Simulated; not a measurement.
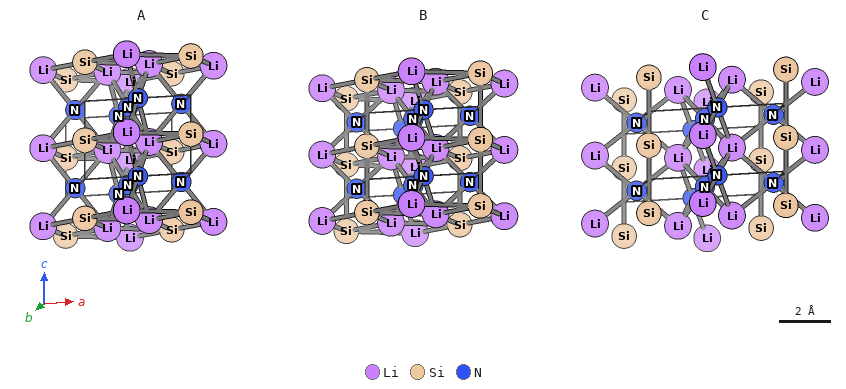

3 geometries from one relaxation of a crystal of Li₂SiN₃ (a generated structure, set up in P6/mmm) (coarse preliminary run), in shuffled order. A ball-and-stick model of the cell of the calculation, seen from a free direction.

These are results of an electronic-structure code, DFT PBE, scalar-relativistic, plane waves, PAW, not measurements. Settings: plane-wave cutoff 420 eV; k-point mesh 3 × 3 × 6; occupations gaussian; smearing width 0.1 eV; collinear spin; cell and atoms relaxed; force threshold 0.04 eV/Å; at most 70 steps.

> Put them in the order of the run, from the start to the converged end.

C, B, A. They are steps 0, 4, 14, at +359 meV per atom, +128 meV per atom relative to the last. Over 12 accepted moves (14 points after the start) the energy falls by 359 meV per atom. All forces vanish by symmetry, so only the cell relaxes. The pressure goes from −10.47 to −0.01 GPa. The SCF was repeated twice at an unchanged geometry on a basis and grid sized afresh for the cell, which shifted the energy by 3.8 meV per atom at most. The atoms keep their places relative to the cell (all moves are under 0.005 Å). The volume changes by −31.2 %, with a = b 5.803 → 4.492 Å (−22.6 %), c 2.737 → 3.145 Å (+14.9 %). Some distances before and after: Li–Si 3.350 → 2.593 Å, Si–Si 2.737 → 3.145 Å, Li–N 2.163 → 2.038 Å. New bonds form, among them: Li–Si (3.35 → 2.59 Å). Among the angles between lasting bonds that change: Li–N–Li 101.5° → 79.0°, N–Li–N 78.5° → 101.0°, Li–N–Li 78.5° → 101.0°. The space group stays P6/mmm (No. 191). The run may lie on a higher electronic state than the lowest, so the end point isn't shown to be the ground-state structure.

Limits of the set-up: the k-point mesh is coarse for a cell with partly filled bands.

Time and hardware: the PBE cell relaxation behind this (6 atoms in its input) took 2.7 min on one thread of Intel Xeon at 2.5 GHz (Skylake/Cascade Lake), with a peak memory of 0.37 GiB. Command: `dft run input.yaml --threads 1 --pin off --max-ram 2560MiB --backend cpu --events-out ev --progress --plain --runs-dir out`. The host was shared, so the time is rough. The program was a development build.
